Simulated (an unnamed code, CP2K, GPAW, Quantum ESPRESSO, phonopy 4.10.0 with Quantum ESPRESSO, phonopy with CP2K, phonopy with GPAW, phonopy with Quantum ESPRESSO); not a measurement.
# RbHPbCl2 (P4/mmm): modes at Γ in several programs

Aim: the zone-centre modes of RbHPbCl2 (P4/mmm) from the forces on displaced atoms, in more than one program.

Calculated with Quantum ESPRESSO 7.5; DFT PBE, plane waves, GBRV ultrasoft pseudopotentials (first level).

The structure was built from a prototype and need not be the compound's stable phase.

## 1. The structure

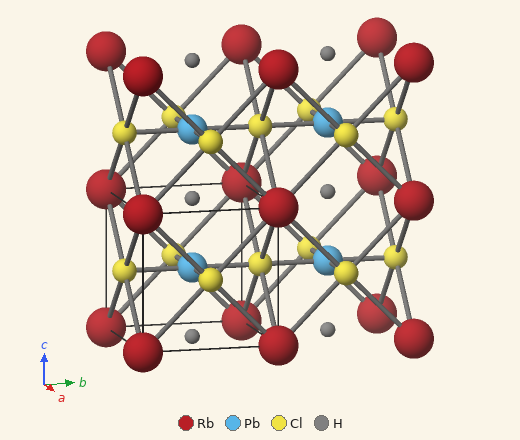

The cell as given, slightly off an axis (rubidium red, lead blue, chlorine yellow, hydrogen grey). 1×2×2 cells are drawn. Some periodic images of atoms are drawn too.

## 2. A probe with smearing

A cheap run with smearing and empty bands tells whether the crystal has a gap, which sets the smearing width and the k meshes later on.

This step: DFT PBE, scalar-relativistic, plane waves, PAW; PAW set soft_1 (unnamed code).

The input, input.yaml:

```yaml
crystal:
  lattice:
    - [5.55486667, 0.0, 0.0]
    - [0.0, 5.55486667, 0.0]
    - [0.0, 0.0, 5.55486667]
  atoms:
    - { symbol: Rb, position: [0.0, 0.0, 0.0] }
    - { symbol: Pb, position: [0.5, 0.5, 0.5] }
    - { symbol: Cl, position: [0.5, 0.0, 0.5] }
    - { symbol: Cl, position: [0.0, 0.5, 0.5] }
    - { symbol: H, position: [0.5, 0.5, 0.0] }
kpoints:
  mp_grid: { grid: [4, 4, 4] }
hamiltonian:
  xc: pbe
  pseudopotentials: { kind: paw, paw: { folder: soft_1 } }
scf:
  occupations: { method: gaussian, width: 0.1 }
output:
  forces: true
  stress: true
  eigenvalues: true
```

The run is started by

```sh
$ dft run input.yaml --threads 4 --pin off --max-ram 9216MiB --backend cpu --events-out ev --progress --plain --runs-dir out
```

Numbers of over 12 decimals in the logs are rounded to 6 here.

The log of the run:

```text
Engine: dft, aarch64-unknown-linux-gnu
Pseudopotentials: kind: paw
Pseudopotential: Rb, paw, valence charge 9, recommended cutoff 420 eV (normal), soft_1/Rb.paw
Pseudopotential: Pb, paw, valence charge 14, recommended cutoff 420 eV (normal), soft_1/Pb.paw
Pseudopotential: Cl, paw, valence charge 7, recommended cutoff 420 eV (normal), soft_1/Cl.paw
Pseudopotential: H, paw, valence charge 1, recommended cutoff 420 eV (normal), soft_1/H.paw
Functional definition: PBE
  parameter kappa = 0.804
  parameter beta = 0.066725
  exchange = pbe_x(kappa = kappa, mu = beta*pi^2/3)
  correlation = pbe_c(beta = beta)
Crystal: 5 atoms, lattice volume = 171.404 Å³
Basis set: ecut = 420 eV, 3407 PW (Γ), exchange–correlation on 80×80×80 points (8 copies of the dense FFT grid, shifted against one another)
Bands: 24, of which v1, the nominal top of the filled ones, is band 19 counted from 1 (18 counted from 0)
[...]
Σ components = -17355.170659   (vs F -17355.170659, Δ=0.00e0)
--- Forces (eV/Å), atoms counted from 1 ---
  atom   1  Rb    -0.00000000     0.00000000     0.00000000
  atom   2  Pb     0.00000000     0.00000000     0.00000000
  atom   3  Cl    -0.00000000     0.00000000     0.00000000
  atom   4  Cl     0.00000000     0.00000000     0.00000000
  atom   5  H      0.00000000     0.00000000     0.00000000
  max |Σ_I F_I| component: 2.23e-29 eV/Å
--- Stress (GPa, compression-positive) ---
        1.943699       0.000000       0.000000
        0.000000       1.943699       0.000000
        0.000000       0.000000      -4.033440
  P = ⅓ Tr σ = -0.0487 GPa (-0.487 kbar)
--- Band table (eV; the first three rows and the last of 18) ---
  k-point 0: bands = [... 15 lower, 0.0176, 0.0390, 0.0390, 2.5462, 5.2480, 6.1728, 7.8455, 7.9898]
  k-point 1: bands = [... 15 lower, -0.0323, 0.0253, 0.0253, 2.0844, 6.2378, 6.9231, 8.2337, 8.2669]
  k-point 2: bands = [... 15 lower, -0.0806, 0.0118, 0.0118, 1.7640, 7.7490, 7.8336, 8.1860, 8.4394]
  k-point 17: bands = [... 15 lower, -0.0764, 0.4495, 1.0479, 2.0080, 4.9981, 4.9981, 7.2241, 7.3621]
[key lines of the parts left out:]
SCF converged after 8 iterations
Free energy (F): -17355.170659 eV
Fermi energy:    3.642851 eV
```

Wall time 2.1 s (4 threads of Arm Neoverse V1, shared host); peak memory 0.46 GiB; 6.2 s of CPU time.

Worked out from the results:

| Item | Value |
| --- | --- |
| pressure | -0.04868 GPa |
| gap on the k-mesh | 0.9845 eV |
| volume per atom | 34.28 Å³ |

A gap of 0.98 eV opens on this mesh, so the crystal is taken as an insulator; the start stands at -0.049 GPa.

## 3. The level's own cell, Quantum ESPRESSO PBE

A level has its own equilibrium cell, which is sought here; levels that aren't relaxed below take the first one's cell. Plane waves with GBRV ultrasoft potentials: the basis doesn't move with the atoms and converges with the cutoff.

This step: DFT PBE, plane waves, GBRV ultrasoft pseudopotentials (Quantum ESPRESSO 7.5).

The input, relax.py:

```python
import os
import numpy as np
from ase.io import read, write
from ase.calculators.espresso import Espresso, EspressoProfile
from ase.constraints import FixSymmetry
from ase.optimize import BFGS
from ase.filters import FrechetCellFilter

def calculator(label):
    return Espresso(profile=EspressoProfile(command='mpirun -n 4 pw.x -nk 4', pseudo_dir=os.path.abspath('pseudo')), directory=label,
                    pseudopotentials={'Rb': 'Rb.upf', 'Pb': 'Pb.upf', 'Cl': 'Cl.upf', 'H': 'H.upf'}, kpts=(4, 4, 4),
                    input_data=dict(ecutwfc=54.0, ecutrho=324.0, occupations='smearing', smearing='gaussian', degauss=0.002, conv_thr=1e-10,
                                    mixing_beta=0.7, electron_maxstep=200, tprnfor=True, tstress=True, disk_io='none'))

atoms = read('POSCAR')
atoms.set_constraint(FixSymmetry(atoms, symprec=1e-3))
atoms.calc = calculator('relax')
opt = BFGS(FrechetCellFilter(atoms), trajectory='relax.traj')
if not opt.run(fmax=0.002, steps=80):
    raise RuntimeError('relaxation not converged')
print('cell', atoms.cell.cellpar().round(4), 'volume per atom', round(atoms.get_volume() / len(atoms), 4))
```

The input, POSCAR:

```
Rb Pb Cl H 
 1.0000000000000000
     5.5548666700000000    0.0000000000000000    0.0000000000000000
     0.0000000000000000    5.5548666700000000    0.0000000000000000
     0.0000000000000000    0.0000000000000000    5.5548666700000000
 Rb  Pb  Cl  H  
   1   1   2   1
Direct
  0.0000000000000000  0.0000000000000000  0.0000000000000000
  0.5000000000000000  0.5000000000000000  0.5000000000000000
  0.5000000000000000  0.0000000000000000  0.5000000000000000
  0.0000000000000000  0.5000000000000000  0.5000000000000000
  0.5000000000000000  0.5000000000000000  0.0000000000000000
```

The run is started by

```sh
$ python relax.py
```

The log of the run:

```text
[banners, grids, parts of the stress and lines that vanish by symmetry left out]
[clock times left out]
Step          Energy          fmax
BFGS:    0    -3882.585159        0.867991
BFGS:    1    -3882.600399        0.865529
BFGS:    2    -3882.814862        0.799951
BFGS:    3    -3882.972788        0.683085
[...]
BFGS:    8    -3883.174461        0.003472
BFGS:    9    -3883.174462        0.000113
cell [ 5.7815  5.7815  4.5957 90.     90.     90.    ] volume per atom 30.7229
```

The steps of the relaxation:

| step | energy less that of the first step (eV) | volume (Å³) |
| --- | --- | --- |
| 1 | 0.0000 | 171.40 |
| 2 | -0.0152 | 171.37 |
| 3 | -0.2297 | 170.61 |
| 4 | -0.3876 | 169.62 |
| 5 | -0.4867 | 168.36 |
| 6 | -0.5232 | 166.69 |
| 7 | -0.5275 | 166.20 |
| 8 | -0.5886 | 152.44 |
| 9 | -0.5893 | 153.72 |
| 10 | -0.5893 | 153.61 |

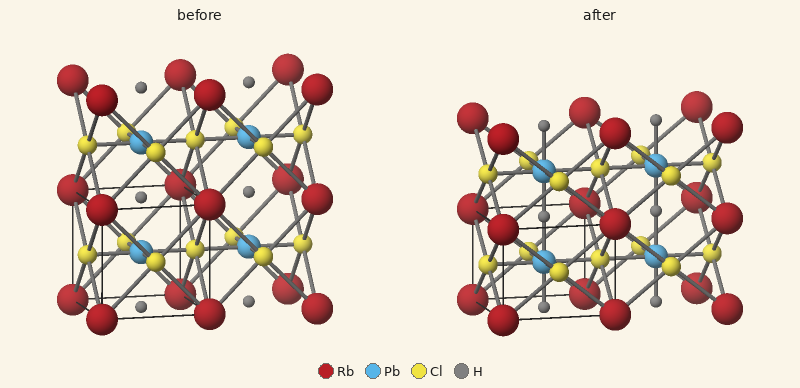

Before and after, at one scale.

| cell as run | before | after | change |
| --- | --- | --- | --- |
| a (Å) | 5.555 | 5.782 | +4.1 % |
| b (Å) | 5.555 | 5.782 | +4.1 % |
| c (Å) | 5.555 | 4.596 | -17.3 % |
| volume (Å³/atom) | 34.28 | 30.72 | -10.4 % |

The relaxed structure:

```
Rb Pb Cl H
1.0
     5.78150    0.00000    0.00000
     0.00000    5.78150    0.00000
     0.00000    0.00000    4.59570
Rb Pb Cl H
1 1 2 1
Direct
  0.00000 0.00000 0.00000
  0.50000 0.50000 0.50000
  0.50000 0.00000 0.50000
  0.00000 0.50000 0.50000
  0.50000 0.50000 0.00000
```

Numbers from this step:

- volume per atom: 30.72 Å³

The cutoff is raised for this step, since the stress converges more slowly than the forces and a low one would shrink the cell.

## 4. Displaced cells, Quantum ESPRESSO PBE (own cell)

At the zone centre all cells move alike, so single atoms of the unit cell are moved, by 0.02 Å along the few directions that symmetry leaves unlike.

The input, forces.py:

```python
import os
import numpy as np
from ase.io import read, write
from ase.calculators.espresso import Espresso, EspressoProfile
from glob import glob

def calculator(label):
    return Espresso(profile=EspressoProfile(command='mpirun -n 4 pw.x -nk 4', pseudo_dir=os.path.abspath('pseudo')), directory=label,
                    pseudopotentials={'Rb': 'Rb.upf', 'Pb': 'Pb.upf', 'Cl': 'Cl.upf', 'H': 'H.upf'}, kpts=(4, 4, 4),
                    input_data=dict(ecutwfc=40.0, ecutrho=240.0, occupations='smearing', smearing='gaussian', degauss=0.002, conv_thr=1e-10,
                                    mixing_beta=0.7, electron_maxstep=200, tprnfor=True, tstress=False, disk_io='none'))

forces = []
for name in sorted(glob('POSCAR-*')):
    atoms = read(name, format='vasp')
    atoms.calc = calculator(name.replace('POSCAR', 'disp'))
    forces.append(atoms.get_forces())
    print(name, 'energy', round(atoms.get_potential_energy(), 6), 'eV  largest force', round(float(abs(forces[-1]).max()), 5), 'eV/A', flush=True)
np.save('forces.npy', np.array(forces))
```

The input, POSCAR:

```
Rb Pb Cl H 
 1.0000000000000000
     5.7815001999999991    0.0000000000000000    0.0000000000000000
     0.0000000000000000    5.7815001999999991    0.0000000000000000
     0.0000000000000000    0.0000000000000000    4.5956953999999994
 Rb  Pb  Cl  H  
   1   1   2   1
Direct
  0.0000000000000000  0.0000000000000000  0.0000000000000000
  0.5000000000000000  0.5000000000000000  0.5000000000000000
  0.5000000000000000  0.0000000000000000  0.5000000000000000
  0.0000000000000000  0.5000000000000000  0.5000000000000000
  0.5000000000000000  0.5000000000000000  0.0000000000000000
```

The input, displace.py:

```python
import phonopy
from phonopy.interface.calculator import read_crystal_structure, write_supercells_with_displacements

cell, info = read_crystal_structure('POSCAR', interface_mode='vasp')
ph = phonopy.Phonopy(cell, supercell_matrix=[1, 1, 1], primitive_matrix='P')
ph.generate_displacements(distance=0.02)
write_supercells_with_displacements('vasp', ph.supercell, ph.supercells_with_displacements)
ph.save('phonopy_disp.yaml')
print(len(ph.supercells_with_displacements), 'displaced supercells of', len(ph.supercell), 'atoms')
```

The run is started by

```sh
$ python displace.py
$ python forces.py
```

The log of the run:

```text
POSCAR-001 energy -3883.167487 eV  largest force 0.00562 eV/A
POSCAR-002 energy -3883.167558 eV  largest force 0.05555 eV/A
POSCAR-003 energy -3883.167395 eV  largest force 0.02248 eV/A
POSCAR-004 energy -3883.168013 eV  largest force 0.05555 eV/A
```

The largest force components lie between 0.0056 and 0.056 eV/Å. The forces are taken at 40 Ry, well under the cutoff of the relaxation, so they carry a larger basis error.

## 5. From forces to phonons, Quantum ESPRESSO PBE (own cell)

Forces over shifts give the constants, symmetry fills in the rest, and the drift of the forces is removed so that the acoustic modes vanish at Γ.

The input, phonons.py:

```python
import numpy as np
import phonopy

ph = phonopy.load('phonopy_disp.yaml', produce_fc=False, is_nac=False)
f = np.load('forces.npy')
ph.forces = f - f.mean(axis=1, keepdims=True)
ph.produce_force_constants()
ph.symmetrize_force_constants()
ph.run_qpoints([[0, 0, 0]])
print('THz', np.round(ph.qpoints.frequencies[0], 3))
ph.set_irreps([0, 0, 0], degeneracy_tolerance=0.05)
ph.show_irreps()
```

The run is started by

```sh
$ python phonons.py
```

The log of the run:

```text
THz [-32.948 -16.505 -16.505  -0.      0.      0.      0.668   0.668   1.089
   1.211   1.397   1.397   1.681   3.797   3.797]

-------------------------------
  Irreducible representations
-------------------------------
q-point: [0. 0. 0.]
Point group: 4/mmm
Point group at q-point: 4/mmm

Original rotation matrices:

     1         2         3         4         5         6
 --------  --------  --------  --------  --------  --------
  1  0  0  -1  0  0   0 -1  0   0  1  0  -1  0  0   1  0  0
  0  1  0   0 -1  0   1  0  0  -1  0  0   0 -1  0   0  1  0
  0  0  1   0  0 -1   0  0  1   0  0 -1   0  0  1   0  0 -1

     7         8         9        10        11        12
 --------  --------  --------  --------  --------  --------
  0  1  0   0 -1  0   1  0  0  -1  0  0   0 -1  0   0  1  0
 -1  0  0   1  0  0   0 -1  0   0  1  0  -1  0  0   1  0  0
  0  0  1   0  0 -1   0  0 -1   0  0  1   0  0 -1   0  0  1

    13        14        15        16
 --------  --------  --------  --------
 -1  0  0   1  0  0   0  1  0   0 -1  0
  0  1  0   0 -1  0   1  0  0  -1  0  0
  0  0 -1   0  0  1   0  0 -1   0  0  1

Transformation matrix:

 1.000  0.000  0.000
 0.000  1.000  0.000
 0.000  0.000  1.000

Rotation matrices after transformation matrix:

     E         i        C4        S4        C2        sgh
 --------  --------  --------  --------  --------  --------
  1  0  0  -1  0  0   0 -1  0   0  1  0  -1  0  0   1  0  0
  0  1  0   0 -1  0   1  0  0  -1  0  0   0 -1  0   0  1  0
  0  0  1   0  0 -1   0  0  1   0  0 -1   0  0  1   0  0 -1

    C4        S4        C2'       sgv      C2''       sgd
 --------  --------  --------  --------  --------  --------
  0  1  0   0 -1  0   1  0  0  -1  0  0   0 -1  0   0  1  0
 -1  0  0   1  0  0   0 -1  0   0  1  0  -1  0  0   1  0  0
  0  0  1   0  0 -1   0  0 -1   0  0  1   0  0 -1   0  0  1

    C2'       sgv      C2''       sgd
 --------  --------  --------  --------
 -1  0  0   1  0  0   0  1  0   0 -1  0
  0  1  0   0 -1  0   1  0  0  -1  0  0
  0  0 -1   0  0  1   0  0 -1   0  0  1

Character table:

  1 ( -32.948): A2u
    ( 1,   0.0) ( 1, 180.0) ( 1,   0.0) ( 1, 180.0) ( 1,   0.0) ( 1, 180.0)
    ( 1,   0.0) ( 1, 180.0) ( 1, 180.0) ( 1,   0.0) ( 1, 180.0) ( 1,   0.0)
    ( 1, 180.0) ( 1,   0.0) ( 1, 180.0) ( 1,   0.0)

  2 ( -16.505): Eu
    ( 2,   0.0) ( 2, 180.0) ( 0,   0.0) ( 0,   0.0) ( 2, 180.0) ( 2,   0.0)
    ( 0,   0.0) ( 0,   0.0) ( 0,   0.0) ( 0,   0.0) ( 0,   0.0) ( 0,   0.0)
    ( 0,   0.0) ( 0,   0.0) ( 0,   0.0) ( 0,   0.0)

  4 (   0.000): Not found. Try adjusting tolerance value in IRREPS.
    ( 3,   0.0) ( 3, 180.0) ( 1,   0.0) ( 1, 180.0) ( 1, 180.0) ( 1,   0.0)
    ( 1,   0.0) ( 1, 180.0) ( 1, 180.0) ( 1,   0.0) ( 1, 180.0) ( 1,   0.0)
    ( 1, 180.0) ( 1,   0.0) ( 1, 180.0) ( 1,   0.0)

  7 (   0.668): Eu
    ( 2,   0.0) ( 2, 180.0) ( 0,   0.0) ( 0,   0.0) ( 2, 180.0) ( 2,   0.0)
    ( 0,   0.0) ( 0,   0.0) ( 0,   0.0) ( 0,   0.0) ( 0,   0.0) ( 0,   0.0)
    ( 0,   0.0) ( 0,   0.0) ( 0,   0.0) ( 0,   0.0)

  9 (   1.089): A2u
    ( 1,   0.0) ( 1, 180.0) ( 1,   0.0) ( 1, 180.0) ( 1,   0.0) ( 1, 180.0)
    ( 1,   0.0) ( 1, 180.0) ( 1, 180.0) ( 1,   0.0) ( 1, 180.0) ( 1,   0.0)
    ( 1, 180.0) ( 1,   0.0) ( 1, 180.0) ( 1,   0.0)

 10 (   1.211): B2u
    ( 1,   0.0) ( 1, 180.0) ( 1, 180.0) ( 1,   0.0) ( 1,   0.0) ( 1, 180.0)
    ( 1, 180.0) ( 1,   0.0) ( 1, 180.0) ( 1,   0.0) ( 1,   0.0) ( 1, 180.0)
    ( 1, 180.0) ( 1,   0.0) ( 1,   0.0) ( 1, 180.0)

 11 (   1.397): Eu
    ( 2,   0.0) ( 2, 180.0) ( 0,   0.0) ( 0,   0.0) ( 2, 180.0) ( 2,   0.0)
    ( 0,   0.0) ( 0,   0.0) ( 0,   0.0) ( 0,   0.0) ( 0,   0.0) ( 0,   0.0)
    ( 0,   0.0) ( 0,   0.0) ( 0,   0.0) ( 0,   0.0)

 13 (   1.681): A2u
    ( 1,   0.0) ( 1, 180.0) ( 1,   0.0) ( 1, 180.0) ( 1,   0.0) ( 1, 180.0)
    ( 1,   0.0) ( 1, 180.0) ( 1, 180.0) ( 1,   0.0) ( 1, 180.0) ( 1,   0.0)
    ( 1, 180.0) ( 1,   0.0) ( 1, 180.0) ( 1,   0.0)

 14 (   3.797): Eu
    ( 2,   0.0) ( 2, 180.0) ( 0,   0.0) ( 0,   0.0) ( 2, 180.0) ( 2,   0.0)
    ( 0,   0.0) ( 0,   0.0) ( 0,   0.0) ( 0,   0.0) ( 0,   0.0) ( 0,   0.0)
    ( 0,   0.0) ( 0,   0.0) ( 0,   0.0) ( 0,   0.0)
```

Numbers from this step:

- highest optical zone-centre mode (no LO-TO term): 126.7 cm⁻¹
- lowest optical zone-centre mode: -1099 cm⁻¹

No LO-TO term; unit eigenvectors of the mass-weighted matrix. Modes at Γ, with each element's share of the kinetic energy (negative means imaginary):

| mode | frequency (cm⁻¹) | Rb % | Pb % | Cl % | H % |
| --- | --- | --- | --- | --- | --- |
| 1 | -1099.0 | 0 | 0 | 0 | 100 |
| 2 | -550.5 | 0 | 0 | 1 | 99 |
| 3 | -550.5 | 0 | 0 | 1 | 99 |
| 4 | 0.0 | 23 | 57 | 19 | 0 |
| 5 | 0.0 | 23 | 57 | 19 | 0 |
| 6 | 0.0 | 23 | 57 | 19 | 0 |
| 7 | 22.3 | 58 | 4 | 39 | 0 |
| 8 | 22.3 | 58 | 4 | 39 | 0 |
| 9 | 36.3 | 77 | 18 | 5 | 0 |
| 10 | 40.4 | 0 | 0 | 100 | 0 |
| 11 | 46.6 | 19 | 25 | 56 | 0 |
| 12 | 46.6 | 19 | 25 | 56 | 0 |
| 13 | 56.1 | 0 | 24 | 76 | 0 |
| 14 | 126.7 | 0 | 14 | 85 | 1 |
| 15 | 126.7 | 0 | 14 | 85 | 1 |

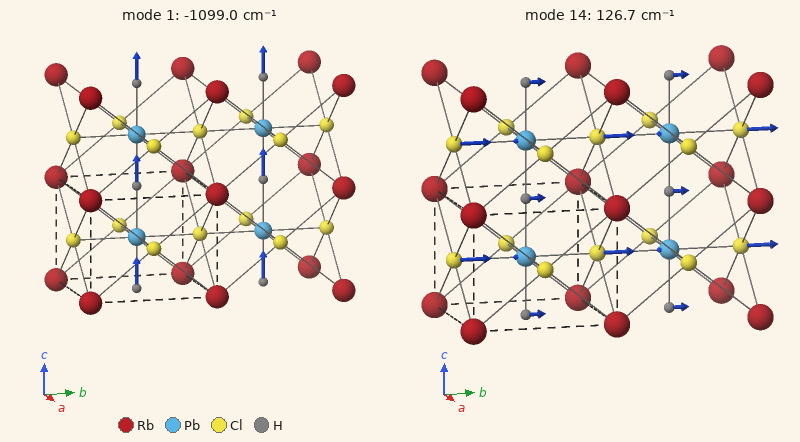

Displacement patterns of modes 1 and 14 at Γ; arrows are exaggerated. 1×2×2 cells are drawn. Some periodic images of atoms are drawn too.

The lowest optical mode at Γ is imaginary, 1099i cm⁻¹.

## 6. Relaxing the cell, GPAW PBE

A level has its own equilibrium cell, which is sought here; levels that aren't relaxed below take the first one's cell. Plane waves don't move with the atoms and converge with the cutoff; the PAW setups add fixed atomic parts.

This step: DFT PBE, scalar-relativistic, plane waves, GPAW PAW setups (GPAW 26.7.0).

The input, relax.py:

```python
import os
import numpy as np
from ase.io import read, write
from gpaw import GPAW, PW, FermiDirac
from ase.constraints import FixSymmetry
from ase.optimize import BFGS
from ase.filters import FrechetCellFilter

def calculator(label):
    return GPAW(mode=PW(850), xc='PBE', kpts={'size': (4, 4, 6), 'gamma': True}, occupations=FermiDirac(0.01),
                convergence={'forces': 1e-4, 'density': 1e-7}, maxiter=200, txt=label + '.txt')

atoms = read('POSCAR')
atoms.set_constraint(FixSymmetry(atoms, symprec=1e-3))
atoms.calc = calculator('relax')
opt = BFGS(FrechetCellFilter(atoms), trajectory='relax.traj')
if not opt.run(fmax=0.002, steps=80):
    raise RuntimeError('relaxation not converged')
print('cell', atoms.cell.cellpar().round(4), 'volume per atom', round(atoms.get_volume() / len(atoms), 4))
```

POSCAR is that of step 4.

The run is started by

```sh
$ mpirun -n 4 gpaw python relax.py
```

The log of the run:

```text
[clock times left out]
Step          Energy          fmax
BFGS:    0      -16.465745        0.088713
BFGS:    1      -16.465856        0.086653
BFGS:    2      -16.468038        0.004858
BFGS:    3      -16.468046        0.004742
BFGS:    4      -16.468049        0.004516
BFGS:    5      -16.468065        0.002035
BFGS:    6      -16.468069        0.001149
cell [ 5.7887  5.7887  4.5474 90.     90.     90.    ] volume per atom 30.4757
cell [ 5.7887  5.7887  4.5474 90.     90.     90.    ] volume per atom 30.4757
cell [ 5.7887  5.7887  4.5474 90.     90.     90.    ] volume per atom 30.4757
cell [ 5.7887  5.7887  4.5474 90.     90.     90.    ] volume per atom 30.4757
```

Relaxation path:

| step | energy less that of the first step (eV) | volume (Å³) |
| --- | --- | --- |
| 1 | 0.0000 | 153.61 |
| 2 | -0.0001 | 153.58 |
| 3 | -0.0023 | 152.22 |
| 4 | -0.0023 | 152.26 |
| 5 | -0.0023 | 152.27 |
| 6 | -0.0023 | 152.35 |
| 7 | -0.0023 | 152.38 |

| conventional cell, symmetrised | before | after | change |
| --- | --- | --- | --- |
| a (Å) | 5.782 | 5.789 | +0.1 % |
| b (Å) | 5.782 | 5.789 | +0.1 % |
| c (Å) | 4.596 | 4.547 | -1.1 % |
| volume (Å³/atom) | 30.72 | 30.48 | -0.8 % |

The relaxed structure:

```xyz
5
Lattice="5.7887 0.0000 0.0000 0.0000 5.7887 0.0000 0.0000 0.0000 4.5474" Properties=species:S:1:pos:R:3 pbc="T T T"
Rb    0.0000    0.0000    0.0000
Pb    2.8943    2.8943    2.2737
Cl    2.8943    0.0000    2.2737
Cl    0.0000    2.8943    2.2737
H     2.8943    2.8943    0.0000
```

Numbers from this step:

```yaml
volume_per_atom: 30.48 Å³
```

Its volume is 0.8 % below that of the first level. The cutoff is raised for this step, since the stress converges more slowly than the forces and a low one would shrink the cell.

[end of part 1 of 2]

[Host names and launcher messages were left out of these logs when they were recorded.]

[Logs are printed without paths, hosts, clocks, repeated set-up lines and the standing remarks that a program may print on its own settings, such as how far it seeks lower states.]

[Hosts, paths, dates, database ids (printed as entryN), source tags and the programs' standing remarks are cut or masked in the printed files.]
